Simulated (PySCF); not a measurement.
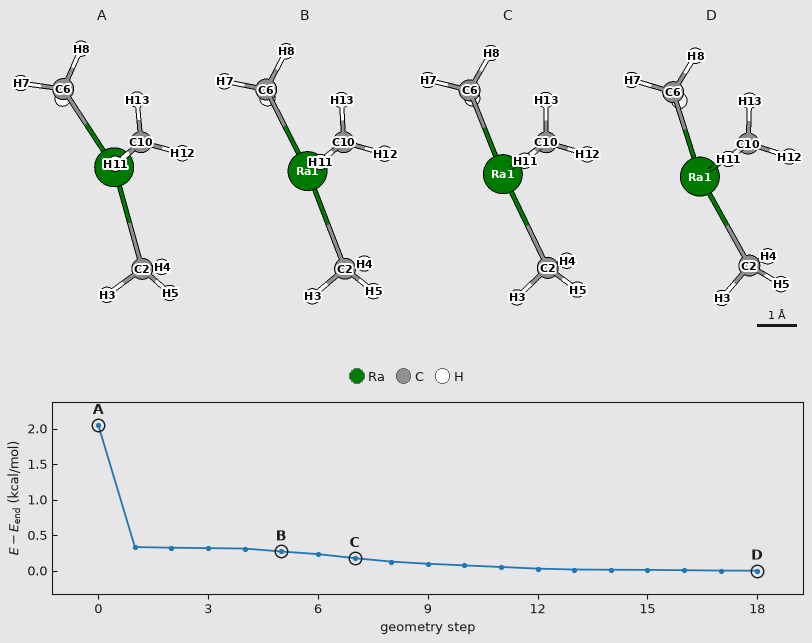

Frames of a relaxation of C$_{3}$H$_{9}$Ra (charge −1), marked on the history of the run. A ball-and-stick model, seen from a free direction.

The start is a saddle point found before, displaced along its imaginary mode.

All numbers below come from RKS PBE0, Ra CRENBL with ECP78, C def2-SVP, H def2-SVP; non-relativistic Hamiltonian with scalar-relativistic core potentials; density fitting (PySCF 2.14.0). Set-up: symmetry kept (C3).

### Describe the path.

After 18 geometry steps the energy has fallen by 2.05 kcal/mol. The largest force component goes from 0.63 to 0.013 eV/Å. The forces were under the threshold at step 2 (counted from 0), but the run went on from there. The Ra atom moves most after the best rigid fit: 0.68 Å. Largest moves by element: Ra 0.68 Å, H 0.29 Å, C 0.11 Å. Near-neighbour distances that change, for instance: C–H 1.138 → 1.113 Å, C–Ra 2.934 → 2.912 Å. Among the angles between lasting bonds that change: C–Ra–C 120.0° → 114.6°. From step 0 to 5: the Ra atom moves most (0.28 Å), energy −1.78 kcal/mol. From step 5 to 7: the Ra atom moves most (0.22 Å), energy −0.09 kcal/mol. From step 7 to 18: the Ra atom moves most (0.17 Å), energy −0.18 kcal/mol.

Limits of the set-up: the basis has no diffuse functions, which an anion needs.

The PySCF run behind this (13 atoms in its input) took 1.8 min of wall time on 2 threads of Intel Xeon Platinum 8488C (Sapphire Rapids). The host was shared with other jobs, which can slow a run.
